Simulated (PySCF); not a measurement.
CH3BF2O2Si: excited-state calculation

- system: CH3BF2O2Si
- method: TDDFT CAM-B3LYP/def2-SVPD, vertical, gas phase, core orbitals frozen in the response (PySCF 2.14.0)

The geometry comes from this level: GFN2-xTB. It belongs to a series of runs on one base structure; here: H on Si replaced by OCHO.

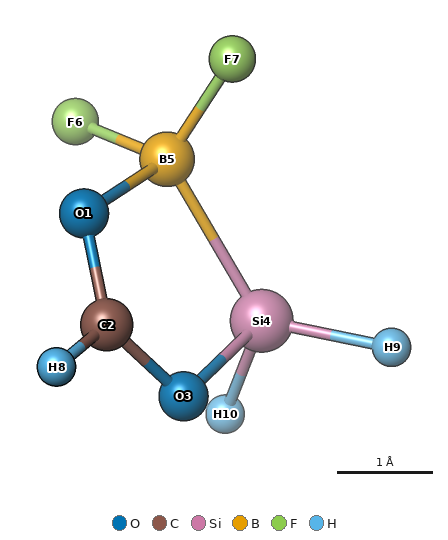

The input geometry (ball-and-stick view, seen at a tilt; atoms are numbered from 1 in the order of the input).

## Input file
```
{"job": {"kind": "uv", "xc": "CAM-B3LYP", "basis": "def2-SVPD", "nstates": 8, "ntriplets": 3}, "charge": 0, "multiplicity": 1}
O      0.549046     0.658438     1.193186
C      1.409512     0.368408     0.364578
O      1.202190    -0.201395    -0.740348
Si    -0.523349    -0.580464    -1.038142
B     -1.012887     0.227358     0.732181
F     -1.422087    -0.595132     1.732852
F     -1.681608     1.410012     0.743736
H      2.453777     0.620424     0.591567
H     -0.624612     0.108516    -2.324130
H     -0.341099    -2.011510    -1.278009
```

The first line tells a small driver script what to run in PySCF; the rest is the geometry in Å.

Machine: 1 CPU thread, shared host.

Command:
```bash
OMP_NUM_THREADS=1 python <driver script> task.json out
```

## Output
```
coarse grid: 10000 points
cycle   1  E = -703.7426606103  dE =  1.217e+00  |g| = 1.026e+00  |ddm| = 4.987e+00
cycle   2  E = -703.6470440739  dE =  9.562e-02  |g| = 1.337e+00  |ddm| = 2.477e+00
cycle   3  E = -703.9428378229  dE = -2.958e-01  |g| = 4.840e-02  |ddm| = 1.386e+00
cycle   4  E = -703.9430906078  dE = -2.528e-04  |g| = 4.272e-02  |ddm| = 1.185e-01
cycle   5  E = -703.9433916809  dE = -3.011e-04  |g| = 1.480e-02  |ddm| = 5.062e-02
cycle   6  E = -703.9434326949  dE = -4.101e-05  |g| = 2.107e-03  |ddm| = 1.695e-02
cycle   7  E = -703.9434336886  dE = -9.937e-07  |g| = 9.464e-04  |ddm| = 4.849e-03
final grid: 96088 points
cycle   8  E = -704.0473409368  dE = -3.270e-05  |g| = 4.203e-03  |ddm| = 9.060e-02
cycle   9  E = -704.0473392133  dE =  1.723e-06  |g| = 5.496e-03  |ddm| = 9.634e-03
cycle  10  E = -704.0473441372  dE = -4.924e-06  |g| = 5.131e-04  |ddm| = 4.900e-03
cycle  11  E = -704.0473441615  dE = -2.426e-08  |g| = 4.244e-04  |ddm| = 8.376e-04
cycle  12  E = -704.0473441937  dE = -3.223e-08  |g| = 4.523e-05  |ddm| = 4.274e-04
cycle  13  E = -704.0473441943  dE = -5.816e-10  |g| = 1.823e-05  |ddm| = 1.479e-04
```

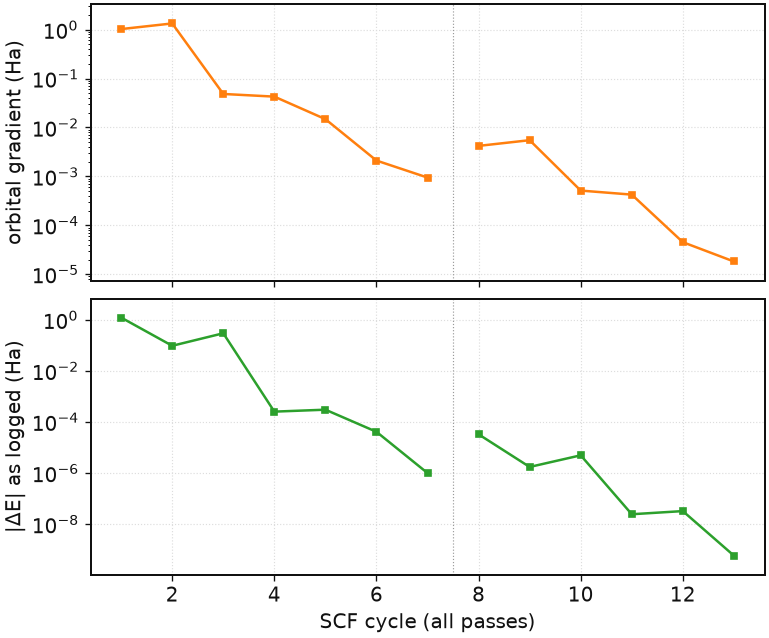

Convergence of the self-consistent field: orbital gradient and size of the energy change against the SCF cycle. The dotted line marks the change from a coarse to the final integration grid. The first 7 cycles use a coarse grid, the final grid takes over at cycle 8, and the field converges after 13 cycles in all.

```
converged SCF energy = -704.0473441943

Static polarisability (au): isotropic 56.405, principal 47.953 57.369 63.893

Singlet excitations
state   eV       nm        f      main configurations
  1   5.8584    211.6   0.00360   H->L 0.95
  2   6.2455    198.5   0.05258   H->L+1 0.95
  3   7.5025    165.3   0.00009   H-3->L 0.61, H-5->L 0.33
  4   7.5536    164.1   0.00619   H-1->L+1 0.91
  5   7.8962    157.0   0.08800   H-1->L 0.81
  6   8.0401    154.2   0.01619   H->L+2 0.84
  7   8.2561    150.2   0.06758   H->L+5 0.90
  8   8.3813    147.9   0.00013   H-5->L 0.61, H-3->L 0.26

Triplet excitations (Tamm-Dancoff, eV): 5.3234 5.6396 6.1242
```

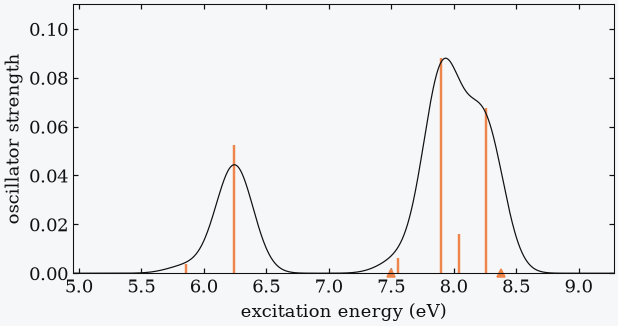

Computed excitations as sticks (degenerate states added up, dark ones marked on the axis), with a Gaussian envelope of 0.35 eV full width at half maximum, scaled to the tallest. Of the 8 states the lowest lies at 5.86 eV (f = 0.004); the strongest line is at 7.90 eV, or 157 nm (f = 0.088).

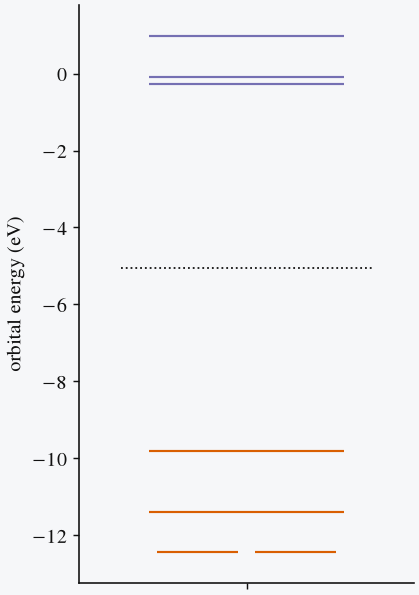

Orbital energies near the frontier; the dotted line parts filled from empty levels, and levels within 0.02 eV of each other stand side by side. Highest filled −9.82 eV, lowest empty −0.28 eV, 9.54 eV apart.

## Summary

- outcome: converged
- total energy: −704.047344 hartree
- HOMO: −9.82 eV
- LUMO: −0.28 eV
- dipole moment: 4.13 D
- mean polarisability: 56.41 a.u.
- lowest singlet excitation: 5.86 eV
- wall time: 30 s
- peak memory: 0.75 GiB

Hardware used: one thread of Arm Neoverse V1. The machine was shared with other jobs.
